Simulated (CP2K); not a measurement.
# Core excitations of propylene carbonate, part 2 of 3

Aim: the absorption lines of gas-phase propylene carbonate (O K edge), atom by atom, and how they depend on functional, basis and the core-level correction.

CP2K 2026.2; core excitations of propylene carbonate by linear-response TDDFT with core-valence separation.

So far. Step 2 (Geometry): The optimisation converged. Bond lengths (Å): C1–C2 1.512, C2–C3 1.533, C2–O7 1.462, C3–O4 1.450, O4–C5 1.378, C5–O6 1.202, C5–O7 1.373, C–H 1.095 to 1.101.

**4. GW2X correction, O K edge**

Level of this step: core excitations by linear-response TDDFT with core-valence separation, all-electron GAPW, PBEh(45%), GW2X correction of the core level (CP2K).

Changed: GW2X switched on. The orbitals of the earlier run with this functional and basis are copied in, so most of the SCF is skipped.

Input file run.inp:

```
&GLOBAL
  PROJECT mol
  RUN_TYPE ENERGY
  PRINT_LEVEL LOW
  PREFERRED_DIAG_LIBRARY SCALAPACK
&END GLOBAL
&FORCE_EVAL
  &DFT
    BASIS_SET_FILE_NAME EMSL_BASIS_SETS
    POTENTIAL_FILE_NAME POTENTIAL
    AUTO_BASIS RI_XAS MEDIUM
    CHARGE 0
    &MGRID
      CUTOFF 300
      REL_CUTOFF 50
      NGRIDS 5
    &END MGRID
    &QS
      METHOD GAPW
    &END QS
    &POISSON
      PERIODIC NONE
      PSOLVER WAVELET
    &END POISSON
    &SCF
      SCF_GUESS RESTART
      EPS_SCF 1.0E-07
      MAX_SCF 60
    &END SCF
    &XC
      &XC_FUNCTIONAL
        &HYB_GGA_XC_PBEH
          _BETA 0.45
        &END HYB_GGA_XC_PBEH
      &END XC_FUNCTIONAL
      &HF
        FRACTION 0.45
        &MEMORY
          MAX_MEMORY 6000
        &END MEMORY
      &END HF
    &END XC
    &XAS_TDP
      &DONOR_STATES
        DEFINE_EXCITED BY_INDEX
        ATOM_LIST 4 6 7
        STATE_TYPES 1s 1s 1s
        N_SEARCH 7
        LOCALIZE
      &END DONOR_STATES
      TAMM_DANCOFF T
      N_EXCITED 30
      GRID O 150 200
      &KERNEL
        RI_REGION 3
        &XC_FUNCTIONAL
          &HYB_GGA_XC_PBEH
            _BETA 0.45
          &END HYB_GGA_XC_PBEH
        &END XC_FUNCTIONAL
        &EXACT_EXCHANGE
          FRACTION 0.45
        &END EXACT_EXCHANGE
      &END KERNEL
      &GW2X
      &END GW2X
    &END XAS_TDP
    &LOCALIZE
    &END LOCALIZE
  &END DFT
  &SUBSYS
    &CELL
      ABC 13 13 13
      PERIODIC NONE
    &END CELL
    &TOPOLOGY
      &CENTER_COORDINATES
      &END CENTER_COORDINATES
    &END TOPOLOGY
    &COORD
      C     1.645085    0.058038    0.402571
      C     0.356833    0.148951   -0.384248
      C    -0.627541   -1.008274   -0.176709
      O    -1.930347   -0.373543   -0.214463
      C    -1.759887    0.975800    0.007241
      O    -2.659694    1.761285    0.144375
      O    -0.427266    1.303946    0.050718
      H     1.441414   -0.065379    1.474201
      H     2.252658    0.959841    0.260167
      H     2.232386   -0.804210    0.056097
      H     0.563142    0.296826   -1.456042
      H    -0.586514   -1.763687   -0.968790
      H    -0.500269   -1.489594    0.804880
    &END COORD
    &KIND C
      BASIS_SET aug-cc-pVDZ
      POTENTIAL ALL
    &END KIND
    &KIND O
      BASIS_SET aug-cc-pVDZ
      POTENTIAL ALL
    &END KIND
    &KIND H
      BASIS_SET aug-cc-pVDZ
      POTENTIAL ALL
    &END KIND
  &END SUBSYS
&END FORCE_EVAL
```

On the command line:

```
OMP_NUM_THREADS=2 cp2k.psmp -i run.inp -o run.out
```

Numbers of over 12 decimals in the logs are rounded to 6 here.

The program printed:

```text
 [... SCF ...]
 Total energy:                                              -381.374751
 [...]
  # Start of calculations for donor state of type 1s for atom   6 of kind O
    The following localized MO(s) have been associated with the donor state(s)
    based on the overlap with the components of a minimal STO basis:
                                             Spin   MO index     overlap(sum)
                                                1          3          0.99576
    The next best overlap for spin 1 is 0.00000 for MO with index    1
    Mulliken population analysis retricted to the associated MO(s) yields:
                                                  Spin  MO index     charge
                                                     1         3      0.996
    - GW2X correction for donor MO with spin  1 and MO index    3:
                             iteration                convergence (eV)
                                     1                       16.633259
                                     2                        4.632285
                                     3                        0.124050
                                     4                        0.000073
      Final GW2X shift for this donor MO (eV):   5.132153
    Calculations done:
    First singlet XAS excitation energy (eV):                533.328857
    Ionization potentials for XPS (GW2X):                    537.963115
  # Start of calculations for donor state of type 1s for atom   7 of kind O
    The following localized MO(s) have been associated with the donor state(s)
    based on the overlap with the components of a minimal STO basis:
                                             Spin   MO index     overlap(sum)
                                                1          2          0.99605
    The next best overlap for spin 1 is 0.00000 for MO with index    1
    Mulliken population analysis retricted to the associated MO(s) yields:
                                                  Spin  MO index     charge
                                                     1         2      0.996
    - GW2X correction for donor MO with spin  1 and MO index    2:
                             iteration                convergence (eV)
[...]
Final GW2X shift for this donor MO (eV):   4.637204
    Calculations done:
    First singlet XAS excitation energy (eV):                536.535716
    Ionization potentials for XPS (GW2X):                    539.453218
  # Computing the RI 3-center Exchange integrals for batch    2(/   2) of 1 atoms of kind: O
  # Start of calculations for donor state of type 1s for atom   4 of kind O
    The following localized MO(s) have been associated with the donor state(s)
    based on the overlap with the components of a minimal STO basis:
                                             Spin   MO index     overlap(sum)
                                                1          1          0.99634
    The next best overlap for spin 1 is 0.00000 for MO with index    1
    Mulliken population analysis retricted to the associated MO(s) yields:
                                                  Spin  MO index     charge
                                                     1         1      0.997
    - GW2X correction for donor MO with spin  1 and MO index    1:
                             iteration                convergence (eV)
[...]
3                        0.099669
                                     4                        0.000045
      Final GW2X shift for this donor MO (eV):   4.760854
    Calculations done:
    First singlet XAS excitation energy (eV):                536.734695
    Ionization potentials for XPS (GW2X):                    539.630343
  !===========================================================================!
  !     End of TDDFPT driven X-rays absorption spectroscopy calculations      !
  !===========================================================================!
 ENERGY| Total FORCE_EVAL ( QS ) energy [hartree]           -379.601526
```

Run time: 44 s. Hardware: 2 threads of Intel Xeon Platinum 8375C at 2.90GHz (Ice Lake), shared host; peak memory 2.5 GiB; 78 s of CPU time.

The closing ENERGY line (-379.602 Ha) differs from the SCF total energy (-381.375 Ha); it is printed after the GW2X step and isn't used here.

Against PBEh(45%) in aug-cc-pVDZ, the leading lines move by +4.77 eV (O4, to 536.74), +5.13 eV (O6, to 533.33) and +4.64 eV (O7, to 536.54).

| atom | GW2X shift (eV) | core ionisation energy (eV) | leading line (eV) | term value (eV) |
| --- | --- | --- | --- | --- |
| O4 | 4.76 | 539.63 | 536.74 | 2.89 |
| O6 | 5.13 | 537.96 | 533.33 | 4.63 |
| O7 | 4.64 | 539.45 | 536.54 | 2.91 |

**5. Another functional, O K edge**

Changed: functional from PBEh(45%) to PBE.

Input file run.inp:

```
&GLOBAL
  PROJECT mol
  RUN_TYPE ENERGY
  PRINT_LEVEL LOW
  PREFERRED_DIAG_LIBRARY SCALAPACK
&END GLOBAL
&FORCE_EVAL
  &DFT
    BASIS_SET_FILE_NAME EMSL_BASIS_SETS
    POTENTIAL_FILE_NAME POTENTIAL
    AUTO_BASIS RI_XAS MEDIUM
    CHARGE 0
    &MGRID
      CUTOFF 300
      REL_CUTOFF 50
      NGRIDS 5
    &END MGRID
    &QS
      METHOD GAPW
    &END QS
    &POISSON
      PERIODIC NONE
      PSOLVER WAVELET
    &END POISSON
    &SCF
      SCF_GUESS ATOMIC
      EPS_SCF 1.0E-07
      MAX_SCF 60
    &END SCF
    &XC
      &XC_FUNCTIONAL
        &PBE
        &END PBE
      &END XC_FUNCTIONAL
    &END XC
    &XAS_TDP
      &DONOR_STATES
        DEFINE_EXCITED BY_INDEX
        ATOM_LIST 4 6 7
        STATE_TYPES 1s 1s 1s
        N_SEARCH 7
        LOCALIZE
      &END DONOR_STATES
      TAMM_DANCOFF T
      N_EXCITED 30
      GRID O 150 200
      &KERNEL
        RI_REGION 3
        &XC_FUNCTIONAL
          &PBE
          &END PBE
        &END XC_FUNCTIONAL
      &END KERNEL
    &END XAS_TDP
    &LOCALIZE
    &END LOCALIZE
  &END DFT
  &SUBSYS
    &CELL
      ABC 13 13 13
      PERIODIC NONE
    &END CELL
    &TOPOLOGY
      &CENTER_COORDINATES
      &END CENTER_COORDINATES
    &END TOPOLOGY
    &COORD
      C     1.645085    0.058038    0.402571
      C     0.356833    0.148951   -0.384248
      C    -0.627541   -1.008274   -0.176709
      O    -1.930347   -0.373543   -0.214463
      C    -1.759887    0.975800    0.007241
      O    -2.659694    1.761285    0.144375
      O    -0.427266    1.303946    0.050718
      H     1.441414   -0.065379    1.474201
      H     2.252658    0.959841    0.260167
      H     2.232386   -0.804210    0.056097
      H     0.563142    0.296826   -1.456042
      H    -0.586514   -1.763687   -0.968790
      H    -0.500269   -1.489594    0.804880
    &END COORD
    &KIND C
      BASIS_SET aug-cc-pVDZ
      POTENTIAL ALL
    &END KIND
    &KIND O
      BASIS_SET aug-cc-pVDZ
      POTENTIAL ALL
    &END KIND
    &KIND H
      BASIS_SET aug-cc-pVDZ
      POTENTIAL ALL
    &END KIND
  &END SUBSYS
&END FORCE_EVAL
```

The program printed:

```text
 [... SCF ...]
 Total energy:                                              -381.347232
 [...]
  # Start of calculations for donor state of type 1s for atom   6 of kind O
    The following localized MO(s) have been associated with the donor state(s)
    based on the overlap with the components of a minimal STO basis:
                                             Spin   MO index     overlap(sum)
                                                1          3          0.99393
[...]
Mulliken population analysis retricted to the associated MO(s) yields:
                                                  Spin  MO index     charge
                                                     1         1      0.995
    Calculations done:
    First singlet XAS excitation energy (eV):                511.674591
  !===========================================================================!
  !     End of TDDFPT driven X-rays absorption spectroscopy calculations      !
  !===========================================================================!
 ENERGY| Total FORCE_EVAL ( QS ) energy [hartree]           -381.347232
```

It took 70 s on 2 threads; peak memory 1.2 GiB; 1.8 min of CPU time.

Against PBEh(45%) in aug-cc-pVDZ, the leading lines move by -19.87 eV (O4, to 512.10) and -19.85 eV (O7, to 512.05); the strength of O4's goes from 0.0164 to 0.0055, so the two may not be the same state. For O6 the rule picks another line of the list in the two runs, so no shift is given. The next line of O4 over the strength cut lies 0.16 eV higher, against 0.08.

**6. Another basis, O K edge**

Changed: basis from aug-cc-pVDZ to 6-311G**.

Input file run.inp:

```
&GLOBAL
  PROJECT mol
  RUN_TYPE ENERGY
  PRINT_LEVEL LOW
  PREFERRED_DIAG_LIBRARY SCALAPACK
&END GLOBAL
&FORCE_EVAL
  &DFT
    BASIS_SET_FILE_NAME EMSL_BASIS_SETS
    POTENTIAL_FILE_NAME POTENTIAL
    AUTO_BASIS RI_XAS MEDIUM
    CHARGE 0
    &MGRID
      CUTOFF 300
      REL_CUTOFF 50
      NGRIDS 5
    &END MGRID
    &QS
      METHOD GAPW
    &END QS
    &POISSON
      PERIODIC NONE
      PSOLVER WAVELET
    &END POISSON
    &SCF
      SCF_GUESS ATOMIC
      EPS_SCF 1.0E-07
      MAX_SCF 60
    &END SCF
    &XC
      &XC_FUNCTIONAL
        &HYB_GGA_XC_PBEH
          _BETA 0.45
        &END HYB_GGA_XC_PBEH
      &END XC_FUNCTIONAL
      &HF
        FRACTION 0.45
        &MEMORY
          MAX_MEMORY 6000
        &END MEMORY
      &END HF
    &END XC
    &XAS_TDP
      &DONOR_STATES
        DEFINE_EXCITED BY_INDEX
        ATOM_LIST 4 6 7
        STATE_TYPES 1s 1s 1s
        N_SEARCH 7
        LOCALIZE
      &END DONOR_STATES
      TAMM_DANCOFF T
      N_EXCITED 30
      GRID O 150 200
      &KERNEL
        RI_REGION 3
        &XC_FUNCTIONAL
          &HYB_GGA_XC_PBEH
            _BETA 0.45
          &END HYB_GGA_XC_PBEH
        &END XC_FUNCTIONAL
        &EXACT_EXCHANGE
          FRACTION 0.45
        &END EXACT_EXCHANGE
      &END KERNEL
    &END XAS_TDP
    &LOCALIZE
    &END LOCALIZE
  &END DFT
  &SUBSYS
    &CELL
      ABC 13 13 13
      PERIODIC NONE
    &END CELL
    &TOPOLOGY
      &CENTER_COORDINATES
      &END CENTER_COORDINATES
    &END TOPOLOGY
    &COORD
      C     1.645085    0.058038    0.402571
      C     0.356833    0.148951   -0.384248
      C    -0.627541   -1.008274   -0.176709
      O    -1.930347   -0.373543   -0.214463
      C    -1.759887    0.975800    0.007241
      O    -2.659694    1.761285    0.144375
      O    -0.427266    1.303946    0.050718
      H     1.441414   -0.065379    1.474201
      H     2.252658    0.959841    0.260167
      H     2.232386   -0.804210    0.056097
      H     0.563142    0.296826   -1.456042
      H    -0.586514   -1.763687   -0.968790
      H    -0.500269   -1.489594    0.804880
    &END COORD
    &KIND C
      BASIS_SET 6-311G**
      POTENTIAL ALL
    &END KIND
    &KIND O
      BASIS_SET 6-311G**
      POTENTIAL ALL
    &END KIND
    &KIND H
      BASIS_SET 6-311G**
      POTENTIAL ALL
    &END KIND
  &END SUBSYS
&END FORCE_EVAL
```

The program printed:

```text
 [... SCF ...]
 Total energy:                                              -381.412953
 [...]
  # Start of calculations for donor state of type 1s for atom   6 of kind O
    The following localized MO(s) have been associated with the donor state(s)
    based on the overlap with the components of a minimal STO basis:
                                             Spin   MO index     overlap(sum)
                                                1          3          0.99914
[...]
Mulliken population analysis retricted to the associated MO(s) yields:
                                                  Spin  MO index     charge
                                                     1         1      1.000
    Calculations done:
    First singlet XAS excitation energy (eV):                531.533040
  !===========================================================================!
  !     End of TDDFPT driven X-rays absorption spectroscopy calculations      !
  !===========================================================================!
 ENERGY| Total FORCE_EVAL ( QS ) energy [hartree]           -381.412953
```

The job ended after 62 s (2 threads; peak memory 1.5 GiB).

Against PBEh(45%) in aug-cc-pVDZ, the leading lines move by -0.44 eV (O4, to 531.53), -0.65 eV (O6, to 527.55) and -0.43 eV (O7, to 531.47); the strength of O4's goes from 0.0164 to 0.0242.

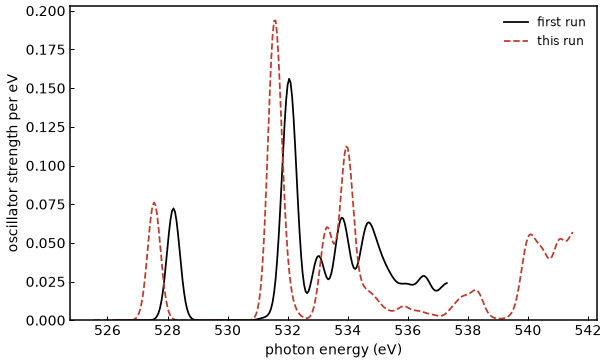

This run beside the first.

(Part 2 of 3 ends here.)

[Banner, clock and machine lines of the logs are left out without a mark of their own.]

[Logs are printed without paths, hosts, clocks, repeated set-up lines and the standing remarks that a program may print on its own settings, such as how far it seeks lower states.]

[Hosts, paths, dates, database ids (printed as entryN), source tags and the programs' standing remarks are cut or masked in the printed files.]
